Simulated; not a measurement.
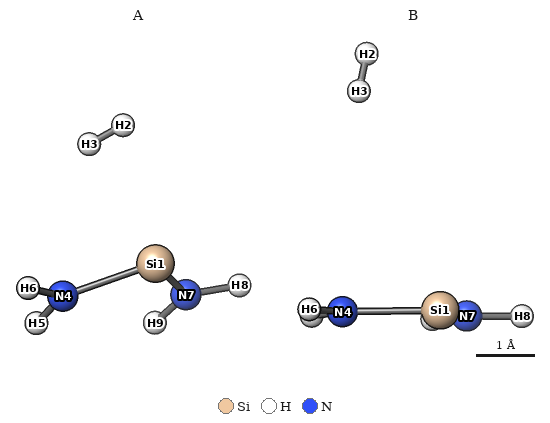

Two geometries of SiN$_{2}$H$_{6}$, drawn at one scale. One is the start of a relaxation, the other its converged end. Style: ball-and-stick. Shown at a tilt.

Theory: RHF/def2-TZVP. Settings: no spin polarisation; force threshold 0.03 eV/Å; at most 50 steps.

### Which geometry has the lower energy?

Structure B is the relaxed one. The run was meant to prepare an end point of a later path (reaction) calculation, from a guessed geometry; whether the relaxed structure still is that end point isn't judged here. H2 moves most after the best rigid fit: 1.45 Å. Largest moves by element: H 1.45 Å, Si 0.85 Å, N 0.39 Å. Among the contacts that change: H2–H3 0.703 → 0.735 Å. After 15 accepted moves (18 points after the start) the energy has fallen by 4.88 kcal/mol. Largest force component: 1.2 eV/Å at the start, 0.0078 eV/Å at the end. The line search rejected the trial steps at points 4, 11, 13 of the run, counted from 0. The forces were under the threshold at step 5 (counted from 0), but the run went on from there. The run took 10 s on 4 threads of Arm Neoverse V2, with other jobs on the host, peak memory 0.22 GiB.

Limits of the set-up: the start holds two separate molecules, 2.7 Å apart at their closest, whose relative position is a soft coordinate and is computed without a dispersion correction; Hartree-Fock leaves out electron correlation.
